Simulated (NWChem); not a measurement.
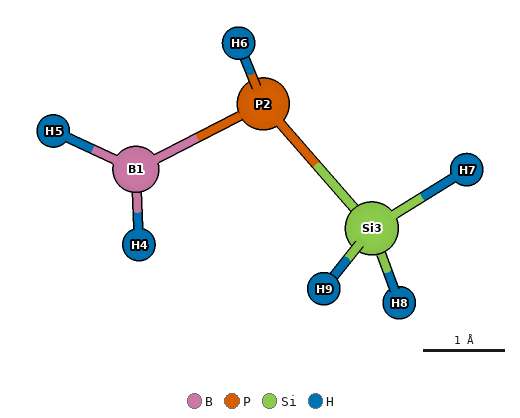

Fig. 1: The input geometry (ball-and-stick view, seen at a tilt; atoms are numbered from 1 in the order of the input). Bond lengths as drawn: B–H 1.17 Å, B–P 1.83 Å, H–P 1.38 Å, H–Si 1.46 to 1.47 Å and P–Si 2.22 Å.

# BSiPH6: energy and gradient calculation

The run: energy and gradient calculation of BSiPH6. Method and program: B3LYP/6-31G*, RKS (NWChem 7.3.0).

The geometry comes from this level: GFN2-xTB.

The input
```python
from ase.io import read
from ase.calculators.nwchem import NWChem

system = read('m1.xyz')

calc = NWChem(
    label='m1',
    theory='dft',
    memory='2200 mb',
    basis='6-31G*',
    dft={'xc': 'b3lyp', 'mult': '1', 'grid': 'xfine', 'convergence': 'energy 1e-08', 'iterations': '100', 'mulliken': None},
)
system.calc = calc

forces = system.get_forces()
print("Total energy (eV):", round(system.get_potential_energy(), 6))
print("forces (eV/A):")
for s, f in zip(system.symbols, forces):
    print(f"{s:2s} {f[0]:10.5f} {f[1]:10.5f} {f[2]:10.5f}")
print("dipole (e A):", system.get_dipole_moment().round(4))
```

File m1.xyz
```
9
BH6PSi
B     -1.150820     0.860120    -1.108830
P      0.607860     0.538690    -0.734340
Si     0.695840    -0.990790     0.877010
H     -1.827850    -0.051530    -1.395000
H     -1.555930     1.953480    -1.191980
H      1.018830     1.667400    -0.058420
H      2.106390    -1.089020     1.248100
H      0.202570    -2.239040     0.298940
H     -0.096890    -0.649330     2.064510
```

File m1.nwi
```
title "m1"

permanent_dir m1

scratch_dir m1

start m1

geometry units angstrom nocenter noautosym noautoz
  B  -1.1508200000000000e+00 8.6012000000000000e-01 -1.1088300000000000e+00
  P  6.0785999999999996e-01 5.3869000000000000e-01 -7.3433999999999999e-01
  Si 6.9584000000000001e-01 -9.9078999999999995e-01 8.7700999999999996e-01
  H  -1.8278500000000000e+00 -5.1529999999999999e-02 -1.3950000000000000e+00
  H  -1.5559300000000000e+00 1.9534800000000001e+00 -1.1919800000000000e+00
  H  1.0188299999999999e+00 1.6674000000000000e+00 -5.8420000000000000e-02
  H  2.1063900000000002e+00 -1.0890200000000001e+00 1.2481000000000000e+00
  H  2.0257000000000000e-01 -2.2390400000000001e+00 2.9893999999999998e-01
  H  -9.6890000000000004e-02 -6.4932999999999996e-01 2.0645099999999998e+00
end

memory 2200 mb

basis noprint
   * library 6-31G*
end

dft
  xc b3lyp
  mult 1
  grid xfine
  convergence energy 1e-08
  iterations 100
  mulliken
end

task dft gradient
```

Hardware: 1 thread of Intel Xeon (Granite Rapids), 16 GiB of memory available, shared host.

Launched with:
```bash
export ASE_NWCHEM_COMMAND="nwchem PREFIX.nwi > PREFIX.nwo"
python run.py
```

Output
```
Total energy (eV): -17940.108341
forces (eV/A):
B    -0.24575   -0.08690   -0.06608
P     0.45524   -0.39760   -0.44819
Si   -0.07924    0.09220   -0.10439
H    -0.42896   -0.43981   -0.09318
H    -0.22795    0.57696   -0.10336
H     0.38140    0.78100    0.42130
H     0.42613   -0.15051    0.19957
H    -0.10675   -0.43606   -0.11920
H    -0.17406    0.06073    0.31357
dipole (e A): [ 0.0432 -0.0271  0.2134]
```

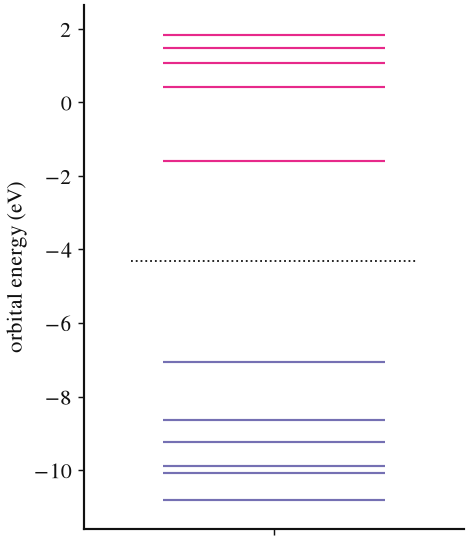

Fig. 2: Orbital energies near the frontier; the dotted line parts filled from empty levels, and levels within 0.02 eV of each other stand side by side. Highest filled −7.05 eV, lowest empty −1.59 eV, 5.46 eV apart.

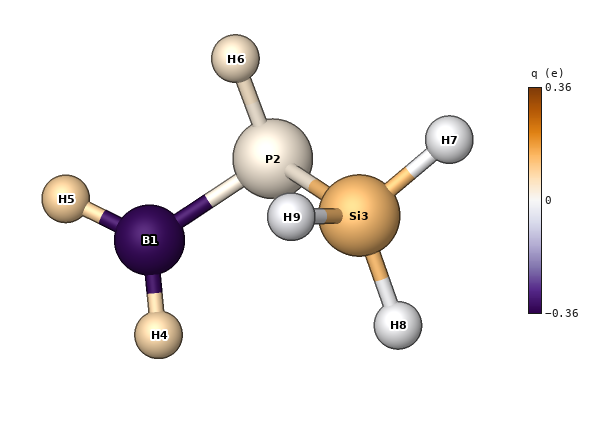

Fig. 3: Löwdin charges, as the colour of each atom (ball-and-stick view, seen at a tilt; atoms are numbered from 1 in the order of the input). By element: B −0.34, P +0.03, Si +0.13 and H −0.02 to +0.09 e.

Results in brief

| quantity | value |
| --- | --- |
| outcome | converged |
| total energy | −659.286827 hartree |
| basis functions | 65 |
| largest force | 0.966 eV/Å |
| HOMO | −7.05 eV |
| LUMO | −1.59 eV |
| dipole moment | 1.05 D |
| wall time | 22 s |
| peak memory | 0.14 GiB |
